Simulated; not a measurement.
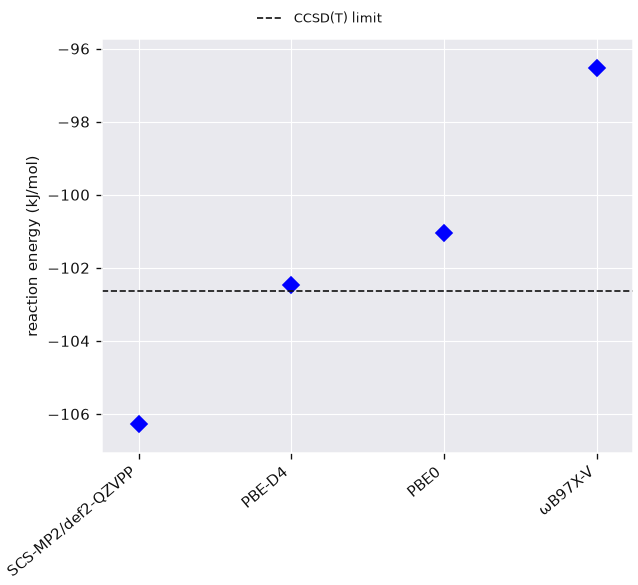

Electronic reaction energy of GeH₃Br ([GeH3][Br]) + CF₃ (F[C](F)F) [doublet] → GeH₂Br ([GeH2][Br]) [doublet] + CHF₃ (FC(F)F) (SMILES in brackets) at several levels (functionals in def2-TZVPP unless a basis is named), isolated molecules at PBE0-D4 triple-zeta geometries, minima by their frequencies, no zero-point or thermal terms. The line is frozen-core CCSD(T) at the basis limit (MP2 extrapolated from triple and quadruple zeta, plus CCSD(T) less MP2 in a smaller set). No dispersion term is added to PBE0. The distance of SCS-MP2/def2-QZVPP to the limit includes basis error.

What range do the values span, the line included?

Answer. From −106.3 kJ/mol (SCS-MP2/def2-QZVPP) to −96.5 kJ/mol (ωB97X-V).

Which level comes closest to the line (CCSD(T) limit), and which misses most?

Answer. Closest PBE-D4 (−102.5 kJ/mol), against −102.6 kJ/mol; farthest ωB97X-V (−96.5 kJ/mol).

Known limits of this run: no scalar relativity up to krypton; outer-core shells are correlated without core-valence functions, which makes the correlated values less sure.
